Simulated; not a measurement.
**Cd2SeS (ordered alloy on zincblende lattice): Wannier inputs, tried as typed**

Which of these Wannier inputs for Cd2SeS (ordered alloy on zincblende lattice) end well? Each is run as it stands.

Program: an electronic-structure code. Level of theory: plane waves, PAW; the settings change from run to run, as each input shows. These are calculated values, not measurements.

2 further runs of the same task are left out: 2 that didn't finish. Runs told in other sessions of the task aren't counted.

### Step 1. The starting structure

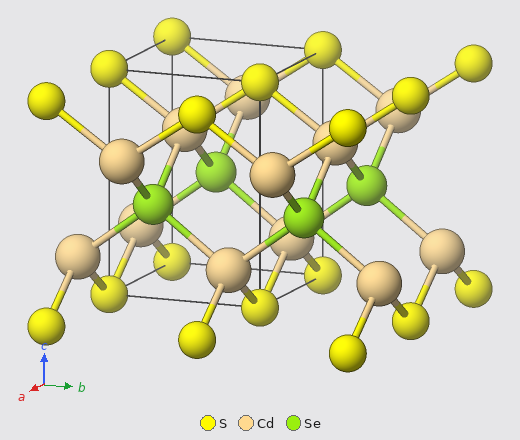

The starting structure, seen slightly off an axis (sulfur yellow, cadmium orange, selenium green). 2×2×1 cells are drawn. Atoms on the faces are drawn again on the opposite ones.

Coordinates:

```
S Cd Se
1.0
     4.24775    0.00000    0.00000
     0.00000    4.24775    0.00000
     0.00000    0.00000    6.00107
S Cd Se
1 2 1
Direct
  0.00000 0.00000 0.00000
  0.00000 0.50000 0.76197
  0.50000 0.00000 0.23803
  0.50000 0.50000 0.50000
```

The cell was relaxed beforehand with r2SCAN; those runs aren't shown.

### Step 2. Try 1

Contents of input.yaml:

```yaml
crystal:
  lattice:
    - [4.2477476872, 0.0, 0.0]
    - [0.0, 4.2477476872, 0.0]
    - [0.0, 0.0, 6.001067992]
  atoms:
    - { symbol: S, position: [0.0, 0.0, 0.0] }
    - { symbol: Cd, position: [0.0, 0.5, 0.7619663861] }
    - { symbol: Se, position: [0.5, 0.5, 0.5] }
    - { symbol: Cd, position: [0.5, 0.0, 0.2380336139] }
kpoints:
  mp_grid: { grid: [6, 6, 4] }
  band_path:
    path:
      - [[0.0, 0.0, 0.0], [-2.046700619642e-52, 0.5, -5.535421024417e-68], [0.5, 0.5, 1.370209666274e-33], [0.0, 0.0, 0.0], [1.023121576315e-50, -2.914884600501e-84, 0.5], [1.023121576315e-50, 0.5, 0.5], [0.5, 0.5, 0.5], [1.023121576315e-50, -2.914884600501e-84, 0.5]]
      - [[-2.046700619642e-52, 0.5, -5.535421024417e-68], [1.023121576315e-50, 0.5, 0.5]]
      - [[0.5, 0.5, 1.370209666274e-33], [0.5, 0.5, 0.5]]
    npoints: 10
hamiltonian:
  xc: pbe
scf:
  occupations: { method: fixed }
  n_extra_bands: 16
output:
  forces: false
  stress: false
  eigenvalues: true
  wannier:
    kmesh: [4, 4, 4]
    projections:
      - { species: Cd, l: d, shell: 4 }
      - { species: S, l: p, shell: 3 }
      - { species: Se, l: p, shell: 4 }
    minimise: true
    write_hr: true
    conv_tol: 1.0e-08
    max_iter: 3000
    disentanglement: { window: [-3.08, 16.69], frozen_window: [0.92, 8.69] }
```

Launch:

```
$ dft run input.yaml --threads 4 --pin off --max-ram 3686MiB --backend cpu --events-out ev --progress --plain --runs-dir out
```

Output:

```text
Warning: RAYON_NUM_THREADS=4 ignored (pool sized by the plan → 4); use --threads N
scf.n_extra_bands = 16 over 31 filled bands (N_el = 62.0): the run solves 47 bands
Engine: dft, aarch64-unknown-linux-gnu
Pseudopotentials: kind: paw
Pseudopotential: S, paw, valence charge 6, recommended cutoff 420 eV (normal), S.paw
Pseudopotential: Cd, paw, valence charge 20, recommended cutoff 420 eV (normal), Cd.paw
Pseudopotential: Se, paw, valence charge 16, recommended cutoff 420 eV (normal), Se.paw
Functional definition: PBE
  parameter kappa = 0.804
  parameter beta = 0.06672455060314922
  exchange = pbe_x(kappa = kappa, mu = beta*pi^2/3)
  correlation = pbe_c(beta = beta)
Crystal: 4 atoms, lattice volume = 108.279 Å³
Basis set: ecut = 420 eV, 2101 PW (Γ)
Bands: 47, of which v1, the nominal top of the filled ones, is band 31 counted from 1 (30 counted from 0)
Symmetry: 8 space group operations
Space group: P-4m2 (ITA 115), of the structure as read, at distance tolerance 4.8e-5 Å
k-points: 30 of 144 (time reversal used)
Non-local potential: S, projectors of the file, l = 0: 2, l = 1: 2, l = 2: 2
Non-local potential: Cd, projectors of the file, l = 0: 3, l = 1: 2, l = 2: 2, l = 3: 1
Non-local potential: Se, projectors of the file, l = 0: 2, l = 1: 2, l = 2: 3, l = 3: 1
PAW form: soft (Blöchl's): semilocal exchange-correlation on the pseudo side does not see the compensation charge
PAW one-centre angular grid: S, 110 points (default); XC on 64 Gauss nodes
PAW one-centre angular grid: Cd, 590 points (default); XC on 64 Gauss nodes
PAW one-centre angular grid: Se, 590 points (default); XC on 64 Gauss nodes
Initial density: superposition of atomic densities (neutral atoms: chi_scale 0, normalization atom), corrected by the library's trained network
Initial wavefunctions: pseudopotential atomic-orbital guess
Functional: x = pbe(κ = 0.804, μ = 0.2195149727645171), c = pbe(β = 0.06672455060314922)
SCF iter   1: F=—  HF=-22882.584034 eV  |F-HF|=—  |Δ(HF+E_count)|=         —  Δρ=7.47e-4  dr2=1.08e-3  ethr=1.77e-3  ⟨swp⟩=4.9  Hψ=4500  notcnv=0  defer=407
preconditioner: auto → Resta (q_TF=auto, 2.486 Å⁻¹)  ε∞=3.0  [insulator: Δε(μ)=0.759 eV  Ē_g=15.205 eV  n_scr=28 (ndim 8)  ℏωp=21.4 eV  f_vac=0.176  ε∞_Penn≈3.0]
SCF iter   2: F=—  HF=-22882.585071 eV  |F-HF|=—  |Δ(HF+E_count)|=   1.04e-3  Δρ=4.02e-4  dr2=2.76e-4  ethr=1.74e-6  ⟨swp⟩=2.0  Hψ=2259  notcnv=0  defer=420
SCF iter   3: F=—  HF=-22882.585140 eV  |F-HF|=—  |Δ(HF+E_count)|=   6.91e-5  Δρ=1.74e-4  dr2=2.84e-5  ethr=4.45e-7  ⟨swp⟩=2.0  Hψ=1715  notcnv=0  defer=415
SCF iter   4: F=—  HF=-22882.585135 eV  |F-HF|=—  |Δ(HF+E_count)|=   5.01e-6  Δρ=7.35e-5  dr2=6.98e-6  ethr=4.58e-8  ⟨swp⟩=2.0  Hψ=1606  notcnv=0  defer=302
SCF iter   5: F=—  HF=-22882.585148 eV  |F-HF|=—  |Δ(HF+E_count)|=   1.23e-5  Δρ=2.43e-5  dr2=9.95e-7  ethr=1.13e-8  ⟨swp⟩=2.0  Hψ=1652  notcnv=0  defer=358
SCF iter   6: F=-22882.585148 eV  HF=-22882.585148 eV  |F-HF|=9.00e-8  |Δ(HF+E_count)|=   6.01e-7  Δρ=7.08e-6  dr2=4.76e-8  ethr=1.61e-10  ⟨swp⟩=10.9  Hψ=7908  notcnv=0
SCF 1 converged in 6 iterations: F = -22882.585148 eV  dr2 = 4.76e-8
NSCF: frozen V_eff on 93 k-points
NSCF: frozen V_eff on 21 k-points
the Wannier pass solved 21 of the 64 points of its mesh, and has the states at the others by symmetry: states obtained by the crystal's operations at points that were solved too leave a residual of 7.49e-13 eV (read by the count's bands and the next), within 8.33e-6 eV
SCF converged after 6 iterations
Free energy (F): -22882.585148 eV
Harris-Foulkes:  -22882.585148 eV  (|F-HF|=9.00e-8)
Internal energy: -22882.585148 eV  (E = F + TS)
E sigma→0 (E₀):  -22882.585148 eV
Fermi energy:    6.921027 eV
--- Per-component energies (eV) ---
  E_band       = -1413.522514
  E_kinetic    = 1234.857195
  E_local      = -10600.829989  (includes V_loc(G=0)·N_el)
  E_nonlocal   = -500.145578
  E_hartree    = 4973.885617
  E_xc         = -554.578475
  E_vxc        = -628.546755  (∫ρ·V_xc dr)
  E_paw        = -10678.505696  (= ΣΔE_a)
  E_vpaw       = -866.630916  (= ΣTr[D̂ρ^β])
  E_aug_tail   = -0.000535  (compensation charges beyond the density's cutoff)
  E_ewald      = -6757.267687
  E_smearing   = -0.000000  (= −TS)
  E_closure    = -0.000000  (closes the sum)
  Σ components = -22882.585148   (vs F -22882.585148, Δ=0.00e0)
--- Band table (eV; the first three rows and the last of 30) ---
  k-point 0: bands = ["-94.5408", "-94.5408", "-55.6225", "-55.6225", "-55.6123", "-55.6119", "-55.5998", "-55.5998", "-39.5543", "-39.5540", "-39.5540", "-39.5425", "-39.5393", "-5.4538", "-4.9527", "-0.8645", "-0.8645", "-0.8616", "-0.6691", "-0.5794", "-0.5794", "-0.4691", "-0.4690", "-0.3992", "-0.0810", "2.9859", "5.0696", "5.0696", "6.8772", "6.9210", "6.9210", "7.6905", "10.2853", "10.8973", "13.1293", "13.1293", "13.1364", "15.9375", "17.1819", "17.1819", "17.3163", "17.9459", "18.0889", "19.2531", "19.4997", "19.4997", "19.5017"]
  k-point 1: bands = ["-94.5408", "-94.5408", "-55.6225", "-55.6225", "-55.6122", "-55.6120", "-55.5998", "-55.5998", "-39.5543", "-39.5540", "-39.5540", "-39.5425", "-39.5393", "-5.3813", "-5.0233", "-0.8291", "-0.8291", "-0.8195", "-0.6583", "-0.6255", "-0.6255", "-0.4828", "-0.4601", "-0.4083", "-0.2624", "3.4470", "5.2780", "5.2780", "5.7611", "6.6223", "6.6223", "8.9213", "10.4893", "10.9584", "12.4546", "13.5791", "13.5791", "15.2715", "16.1692", "16.1692", "16.3895", "18.0067", "18.5053", "19.1085", "20.0070", "20.0070", "20.1955"]
  k-point 2: bands = ["-94.5408", "-94.5408", "-55.6225", "-55.6225", "-55.6122", "-55.6120", "-55.5998", "-55.5998", "-39.5543", "-39.5540", "-39.5540", "-39.5425", "-39.5393", "-5.2328", "-5.1703", "-0.7567", "-0.7567", "-0.7152", "-0.7086", "-0.7086", "-0.6822", "-0.5054", "-0.4454", "-0.4435", "-0.4230", "4.4612", "4.5172", "5.6468", "5.6468", "6.1697", "6.1697", "10.2427", "10.2630", "11.3475", "11.5062", "14.6402", "14.6402", "14.7743", "14.7743", "14.9812", "15.0454", "18.0830", "18.9545", "20.4517", "20.6077", "21.3965", "21.3965"]
  k-point 29: bands = ["-94.5408", "-94.5408", "-55.6227", "-55.6226", "-55.6121", "-55.6121", "-55.6000", "-55.5999", "-39.5543", "-39.5541", "-39.5541", "-39.5424", "-39.5393", "-4.9775", "-4.9295", "-0.6899", "-0.6698", "-0.6698", "-0.6216", "-0.5018", "-0.5018", "-0.4605", "-0.4605", "0.0298", "0.0691", "3.0503", "3.0503", "4.6701", "4.7752", "4.7752", "4.8310", "11.9763", "11.9763", "12.1638", "12.2624", "13.6291", "13.7683", "14.7408", "14.7408", "17.4637", "17.4637", "19.2915", "19.3747", "19.7433", "19.7433", "20.5216", "20.6640"]
Error: a combination of the trial orbitals is all but absent from the optimal subspace at ik = 0: its weight there is 3.6e-15 of the largest combination's or less, which the computation cannot tell from zero, so that the projections give no starting gauge (the trial orbitals are those of output.wannier.projections, and ik = 0 is k-point 1 of the .win and .amn files); move output.wannier.disentanglement.frozen_window, whose bands are always kept in the subspace
```

It took 11 s on 4 threads of Arm Neoverse V2, shared host; peak memory 0.54 GiB.

Diagnosis: It ended in an error. Some combination of the trial orbitals has almost no weight, at one k point, in the states chosen from the window. Fix: choose trial orbitals that match the bands, or move the windows as the message advises.

### Step 3. Try 2

Changes to input.yaml since step 2:

```diff
@@ -22,3 +22,3 @@
   occupations: { method: fixed }
-  n_extra_bands: 16
+  n_extra_bands: 6
 output:
@@ -29,6 +29,3 @@
     kmesh: [4, 4, 4]
-    projections:
-      - { species: Cd, l: d, shell: 4 }
-      - { species: S, l: p, shell: 3 }
-      - { species: Se, l: p, shell: 4 }
+    projections: [{ species: Cd, l: d, shell: 4 }]
     minimise: true
@@ -36,3 +33,6 @@
     conv_tol: 1.0e-08
-    max_iter: 3000
-    disentanglement: { window: [-3.08, 16.69], frozen_window: [0.92, 8.69] }
+    max_iter: 5
+  write_density: true
+  write_potential: true
+  elf: true
+  volumetric_format: npy
```

Launch:

```
$ dft run input.yaml --threads 4 --pin off --max-ram 3686MiB --backend cpu --events-out ev --progress --plain --runs-dir out
```

Output:

```text
Warning: RAYON_NUM_THREADS=4 ignored (pool sized by the plan → 4); use --threads N
scf.n_extra_bands = 6 over 31 filled bands (N_el = 62.0): the run solves 37 bands
[... 10 set-up lines as earlier in the session ...]
Crystal: 4 atoms, lattice volume = 108.279 Å³
Basis set: ecut = 420 eV, 2101 PW (Γ)
Bands: 37, of which v1, the nominal top of the filled ones, is band 31 counted from 1 (30 counted from 0)
[... 2 set-up lines as earlier in the session ...]
k-points: 30 of 144 (time reversal used)
[... 10 set-up lines as earlier in the session ...]
SCF iter   1: F=—  HF=-22882.583782 eV  |F-HF|=—  |Δ(HF+E_count)|=         —  Δρ=7.71e-4  dr2=1.19e-3  ethr=1.77e-3  ⟨swp⟩=5.0  Hψ=3542  notcnv=0  defer=112
preconditioner: auto → Resta (q_TF=auto, 2.486 Å⁻¹)  ε∞=4.5  [insulator: Δε(μ)=0.759 eV  Ē_g=11.484 eV  n_scr=28 (ndim 8)  ℏωp=21.4 eV  f_vac=0.176  ε∞_Penn≈4.5]
SCF iter   2: F=—  HF=-22882.585049 eV  |F-HF|=—  |Δ(HF+E_count)|=   1.27e-3  Δρ=4.13e-4  dr2=3.12e-4  ethr=1.92e-6  ⟨swp⟩=2.0  Hψ=1959  notcnv=0  defer=120
SCF iter   3: F=—  HF=-22882.585107 eV  |F-HF|=—  |Δ(HF+E_count)|=   5.85e-5  Δρ=1.68e-4  dr2=3.33e-5  ethr=5.04e-7  ⟨swp⟩=2.0  Hψ=1702  notcnv=0  defer=114
SCF iter   4: F=—  HF=-22882.585133 eV  |F-HF|=—  |Δ(HF+E_count)|=   2.59e-5  Δρ=7.95e-5  dr2=9.12e-6  ethr=5.37e-8  ⟨swp⟩=2.0  Hψ=1600  notcnv=0  defer=66
SCF iter   5: F=—  HF=-22882.585147 eV  |F-HF|=—  |Δ(HF+E_count)|=   1.43e-5  Δρ=2.71e-5  dr2=1.20e-6  ethr=1.47e-8  ⟨swp⟩=2.0  Hψ=1595  notcnv=0  defer=96
SCF iter   6: F=—  HF=-22882.585148 eV  |F-HF|=—  |Δ(HF+E_count)|=   9.06e-7  Δρ=9.53e-6  dr2=1.01e-7  ethr=1.94e-9  ⟨swp⟩=2.0  Hψ=1743  notcnv=0  defer=100
SCF iter   7: F=-22882.585149 eV  HF=-22882.585148 eV  |F-HF|=1.67e-9  |Δ(HF+E_count)|=   1.38e-7  Δρ=5.03e-6  dr2=2.53e-8  ethr=1.61e-10  ⟨swp⟩=8.1  Hψ=3904  notcnv=0
SCF 1 converged in 7 iterations: F = -22882.585149 eV  dr2 = 2.53e-8
NSCF: frozen V_eff on 93 k-points
NSCF: frozen V_eff on 21 k-points
the Wannier pass solved 21 of the 64 points of its mesh, and has the states at the others by symmetry: states obtained by the crystal's operations at points that were solved too leave a residual of 3.37e-13 eV (read by the count's bands and the next), within 8.33e-6 eV
SCF converged after 7 iterations
Free energy (F): -22882.585149 eV
Harris-Foulkes:  -22882.585148 eV  (|F-HF|=1.67e-9)
Internal energy: -22882.585149 eV  (E = F + TS)
E sigma→0 (E₀):  -22882.585149 eV
Fermi energy:    6.921033 eV
--- Per-component energies (eV) ---
  E_band       = -1413.515557
  E_kinetic    = 1234.857195
  E_local      = -10600.821641  (includes V_loc(G=0)·N_el)
  E_nonlocal   = -500.143317
  E_hartree    = 4973.877814
  E_xc         = -554.578456
  E_vxc        = -628.546777  (∫ρ·V_xc dr)
  E_paw        = -10678.508520  (= ΣΔE_a)
  E_vpaw       = -866.629245  (= ΣTr[D̂ρ^β])
  E_aug_tail   = -0.000535  (compensation charges beyond the density's cutoff)
  E_ewald      = -6757.267687
  E_smearing   = -0.000000  (= −TS)
  E_closure    = 0.000000  (closes the sum)
  Σ components = -22882.585149   (vs F -22882.585149, Δ=0.00e0)
--- Band table (eV; the first three rows and the last of 30) ---
  k-point 0: bands = ["-94.5408", "-94.5408", "-55.6224", "-55.6224", "-55.6123", "-55.6119", "-55.5997", "-55.5997", "-39.5537", "-39.5533", "-39.5533", "-39.5418", "-39.5386", "-5.4538", "-4.9527", "-0.8645", "-0.8645", "-0.8616", "-0.6691", "-0.5794", "-0.5794", "-0.4691", "-0.4690", "-0.3992", "-0.0810", "2.9859", "5.0696", "5.0696", "6.8772", "6.9210", "6.9210", "7.6905", "10.2851", "10.8972", "13.1293", "13.1293", "13.1364"]
  k-point 1: bands = ["-94.5408", "-94.5408", "-55.6224", "-55.6224", "-55.6122", "-55.6119", "-55.5997", "-55.5997", "-39.5537", "-39.5533", "-39.5533", "-39.5418", "-39.5386", "-5.3813", "-5.0234", "-0.8291", "-0.8291", "-0.8195", "-0.6583", "-0.6255", "-0.6255", "-0.4828", "-0.4601", "-0.4083", "-0.2624", "3.4470", "5.2780", "5.2780", "5.7610", "6.6223", "6.6223", "8.9212", "10.4892", "10.9584", "12.4546", "13.5791", "13.5791"]
  k-point 2: bands = ["-94.5408", "-94.5408", "-55.6224", "-55.6224", "-55.6122", "-55.6120", "-55.5997", "-55.5997", "-39.5537", "-39.5533", "-39.5533", "-39.5418", "-39.5386", "-5.2327", "-5.1703", "-0.7567", "-0.7567", "-0.7152", "-0.7086", "-0.7086", "-0.6822", "-0.5054", "-0.4454", "-0.4435", "-0.4230", "4.4612", "4.5171", "5.6468", "5.6468", "6.1697", "6.1697", "10.2426", "10.2630", "11.3474", "11.5062", "14.6402", "14.6402"]
  k-point 29: bands = ["-94.5408", "-94.5408", "-55.6226", "-55.6226", "-55.6120", "-55.6120", "-55.6000", "-55.5998", "-39.5536", "-39.5534", "-39.5534", "-39.5417", "-39.5386", "-4.9774", "-4.9295", "-0.6899", "-0.6698", "-0.6698", "-0.6216", "-0.5018", "-0.5018", "-0.4605", "-0.4605", "0.0298", "0.0691", "3.0503", "3.0503", "4.6700", "4.7752", "4.7752", "4.8310", "11.9763", "11.9763", "12.1635", "12.2623", "13.6291", "13.7682"]
Wannier search: line search 1 of at most 5: gauge-dependent spread (as the search counts it) 0.0957623 Å², largest recent change 2.6e-3 Å² and fall left 4.3e-7 Å² against conv_tol 1.0e-8 Å², 0 stops escaped
Error: MLWF gauge products (tight-binding model / AHC scan) refused: spread minimisation did not converge (5 line searches; its last line searches changed the spread by 2.6e-3 Å² at most; in the .spreads.toml file omega_d_ang2 is 1.928e-3 of an omega_total_ang2 of 9.145e0) — output.wannier.max_iter raises the budget of line searches: a rerun under a larger one that converges, or whose omega_d_ang2 + omega_od_ang2 ends lower by much more than its last changes, shows that the search was still descending; failing that, if its last changes of the spread are small and the .spreads.toml file's omega_d_ang2 is a small part of its omega_total_ang2, the search rests on a plateau: set output.wannier.conv_tol a little above those changes (a looser conv_tol leaves a stop farther from its stationary point); if not, a looser conv_tol would pass a gauge far from the minimum: give the search better projections (output.wannier.projections); and output.wannier.stability_check: false runs the plain line search, which can converge where this search ran out of line searches, and checks no stop that it reaches
```

It took 7.7 s on 4 threads of Arm Neoverse V2, shared host; peak memory 0.52 GiB.

The run did not converge. The last message names the cause.

### Step 4. Try 3

Changes to input.yaml since step 3:

```diff
@@ -29,3 +29,3 @@
     kmesh: [4, 4, 4]
-    projections: [{ species: Cd, l: d, shell: 4 }]
+    projections: [{ species: Si, l: p }]
     minimise: true
@@ -33,6 +33,2 @@
     conv_tol: 1.0e-08
-    max_iter: 5
-  write_density: true
-  write_potential: true
-  elf: true
-  volumetric_format: npy
+    max_iter: 1000
```

Launch:

```
$ dft run input.yaml --threads 4 --pin off --max-ram 3686MiB --backend cpu --events-out ev --progress --plain --runs-dir out
```

Output:

```text
Error: inconsistent input (output.wannier.projections[].species, crystal.atoms): output.wannier: Si is not a species of this cell
```

Run time: 0.04 s. Hardware: 4 threads of Arm Neoverse V2, shared host; peak memory 0.083 GiB.

Diagnosis: The program refused the input. The projections name an element that isn't in the cell. Cure: name an element of the cell.

### Step 5. How the runs ended

| try | settings | ended | fault | time |
| --- | --- | --- | --- | --- |
| 1 | PBE, 16 functions, 4×4×4, window -3.08 to 16.69 eV, frozen 0.92 to 8.69 eV | stopped by an error | some combination of the trial orbitals has almost no weight, at one k point, in the states chosen from the window | 11 s |
| 2 | PBE, 10 functions, 4×4×4 | not converged | see the message | 7.7 s |
| 3 | PBE, 0 functions, 4×4×4 | refused | the projections name an element that isn't in the cell | 0.04 s |

**Reading.** 1 stopped by an error, 1 not converged, 1 refused. No run passed without a fault or warning, so no result is quoted.
